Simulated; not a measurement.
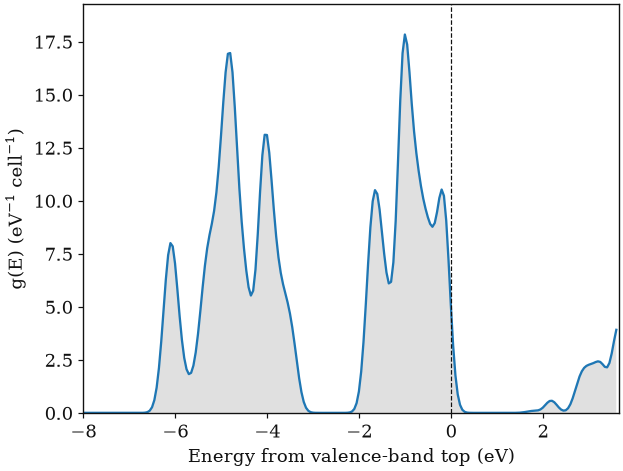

Density of states. Energies are counted from the top of the valence band. The curve is built from the levels of the k mesh with Gaussians 0.3 eV wide, which also blur the band edges.

System: CaCu₂Cl₄, space group R-3m, 7 atoms in the cell, MgIn2Se4-166 type type.

```xyz
7
Lattice="1.9446 1.1227 11.9513 -1.9446 1.1227 11.9513 0.0000 -2.2454 11.9513" Properties=species:S:1:pos:R:3 pbc="T T T"
Ca    0.0000    0.0000    0.0000
Cu    0.0000    0.0000   29.0661
Cu    0.0000    0.0000    6.7879
Cl    0.0000    0.0000   31.4532
Cl    0.0000    0.0000   25.3956
Cl    0.0000    0.0000    4.4008
Cl    0.0000    0.0000   10.4584
```

Level of theory: DFT, r2SCAN+rVV10, plane waves, PAW, no spin polarisation, 8×8×8 k mesh, Fermi-Dirac smearing of 0.03 eV.

**Metal or insulator, going by the density of states?**

There is a gap; over the k points computed it is 1.71 eV (direct among those points).

**How wide is the upper valence band?**

The upper group of valence states starts about 1.8 eV under the valence-band top, with a gap beneath it; it holds about 20 electrons a cell.

Run time: the r2SCAN+rVV10 single point behind this (7 atoms in its input) took 49 s of wall time on 4 threads of Intel Xeon at 2.5 GHz (Skylake/Cascade Lake), with a peak memory of 1.2 GiB. The host was shared with other jobs. The program was a development build.
